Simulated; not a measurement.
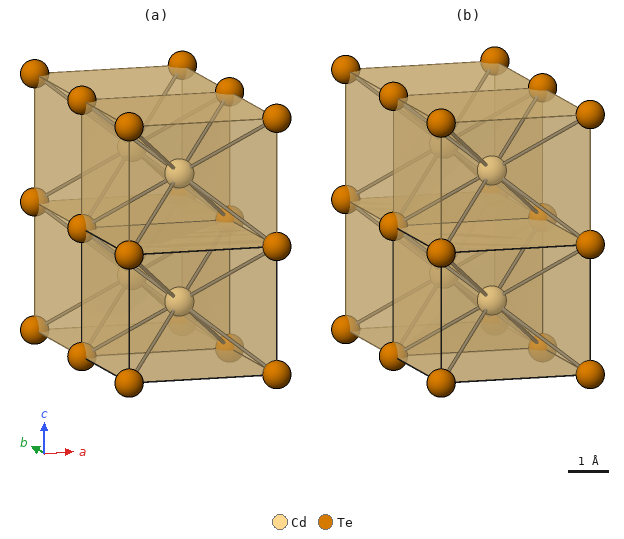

The structure of solid CdTe (built on the CuAu (L1_0)_123 type) (coarse preliminary run) before (left) and after (right) a relaxation, at one scale.

Style: polyhedral. Shown: the cell of the calculation, repeated 1 × 2 × 2 with one cell outlined, slightly off an axis.

Case: CuAu (L1_0) type (P4/mmm, No. 123).

These are results of DFT r2SCAN, scalar-relativistic, plane waves, PAW, not measurements. (plane-wave cutoff 500 eV; k-point mesh 4 × 4 × 6; occupations gaussian; smearing width 0.1 eV; no spin polarisation; cell and atoms relaxed; force threshold 0.04 eV/Å; at most 70 steps)

**Summarise the run.**

The energy falls by 4.7 meV per atom in 2 accepted moves (3 points after the start). All forces vanish by symmetry, so only the cell relaxes. The pressure goes from 1.76 to −0.02 GPa. At 1 point the geometry stayed and the basis and grid were re-selected for the new cell (energy shift of 0.3 meV per atom at most each time). No atom moves by more than 0.005 Å relative to the cell. The drawn cell changes as follows: a = b 3.967 → 4.005 Å (+1.0 %), c 3.333 → 3.380 Å (+1.4 %); the volume changes by +3.4 %. Near-neighbour distances that change, for instance: Cd–Te 3.263 → 3.298 Å. The space group stays P4/mmm (No. 123).

Limits of the set-up: the k-point mesh is coarse for a cell with partly filled bands.

The r2SCAN cell relaxation behind this (2 atoms in its input) took 9.2 s of wall time on one thread of Intel Xeon 6975P-C (Granite Rapids), with a peak memory of 0.5 GiB. The command was `dft run input.yaml --threads 1 --pin off --max-ram 3072MiB --backend cpu --events-out ev --progress --plain --runs-dir out`. The host was shared with other jobs. The program was a development build.
